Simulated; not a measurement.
**CH$_{6}$BGaO$_{2}$: density, localisation and related maps**

Input

```
crystal:
  periodic: [false, false, false]
  atoms:
    - {symbol: C, position_ang: [0.519771, 0.238866, 0.295419]}
    - {symbol: B, position_ang: [0.580777, -1.026258, 1.259988]}
    - {symbol: Ga, position_ang: [2.944833, -2.213008, 2.155206]}
    - {symbol: O, position_ang: [1.457610, -2.159466, 0.689558]}
    - {symbol: O, position_ang: [1.472771, -0.770168, 2.487497]}
    - {symbol: H, position_ang: [-0.018851, 1.082043, 0.754438]}
    - {symbol: H, position_ang: [1.518978, 0.596684, 0.000420]}
    - {symbol: H, position_ang: [-0.022088, 0.001030, -0.631055]}
    - {symbol: H, position_ang: [0.961524, -2.894641, 0.311502]}
    - {symbol: H, position_ang: [-0.498747, -1.483343, 1.598283]}
    - {symbol: H, position_ang: [1.568874, 0.157935, 2.731745]}
basis:
  gaussian:
    orbitals: def2-SVPD
hamiltonian:
  xc: {name: PBE0}
output: {forces: true, orbitals: {seedname: orbitals}}
```

Run with:

```sh
dft run input.yaml --threads 2 --pin off --max-ram 4350MiB --events-out events.jsonl --progress --plain --runs-dir runs
```

Geometry: PBE0-D3(BJ)/pcseg-1.

Level of theory: isolated molecule in a Gaussian basis; Kohn-Sham density functional theory, functional PBE0.

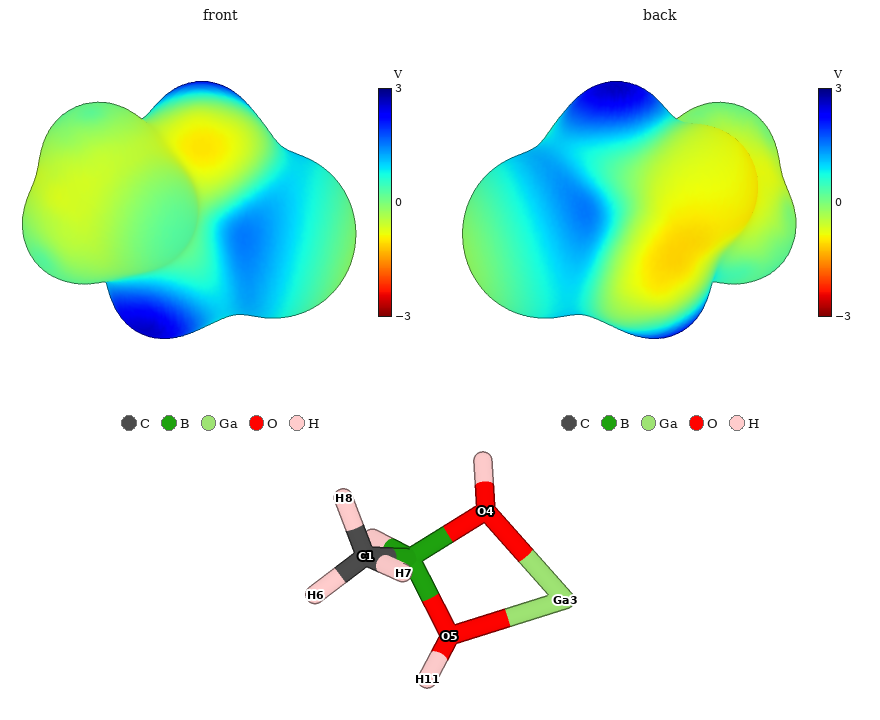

Figure 1. The molecular electrostatic potential painted on the density surface at 0.002 e/bohr³, seen from the front and from behind; the colour scale runs from red (negative) to blue (positive). The bare structure is drawn below in the same view.

**Where is the surface potential most negative and most positive?**

The most negative region (about −1.1 V) lies over O5, the most positive (about +2.6 V) over H9 and H11.

**How polar is the molecule by this calculation?**

Its dipole moment is 1.57 D.

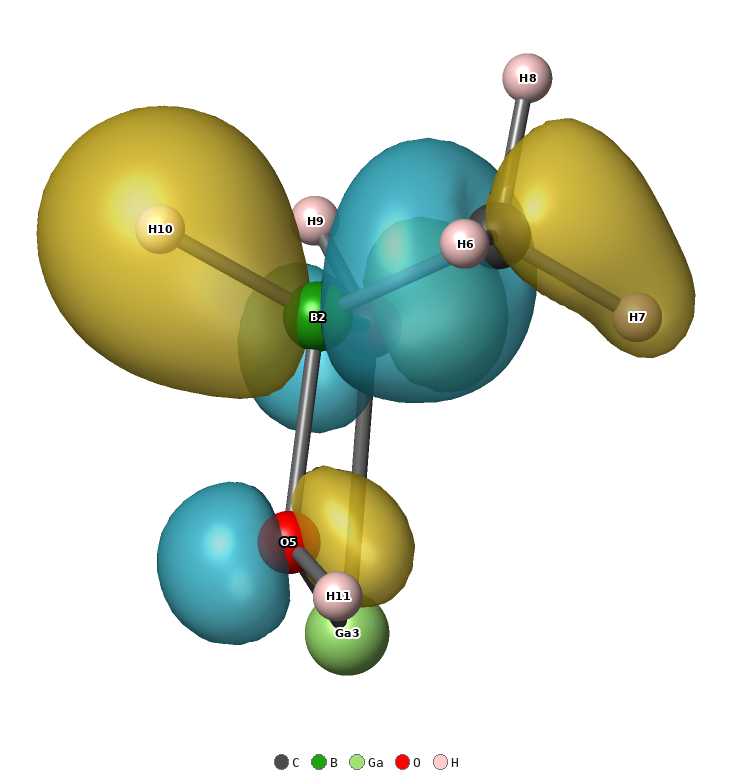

Figure 2. The HOMO−1 at ±0.15 Å⁻³ᐟ² (yellow and cyan are the two phases), seen at an oblique angle.

**Describe this orbital and give its energy.**

It lies mainly on C1 (about 20 %), B2 (about 20 %), H10 (about 20 %), O4 (about 10 %) and O5 (about 10 %). Its energy is −7.30 eV.

Run time: the run behind this (11 atoms in its input) took 12 s of wall time on 2 threads of Intel Xeon at 2.5 GHz (Skylake/Cascade Lake). The host was shared, so the time is rough. The program was a development build.
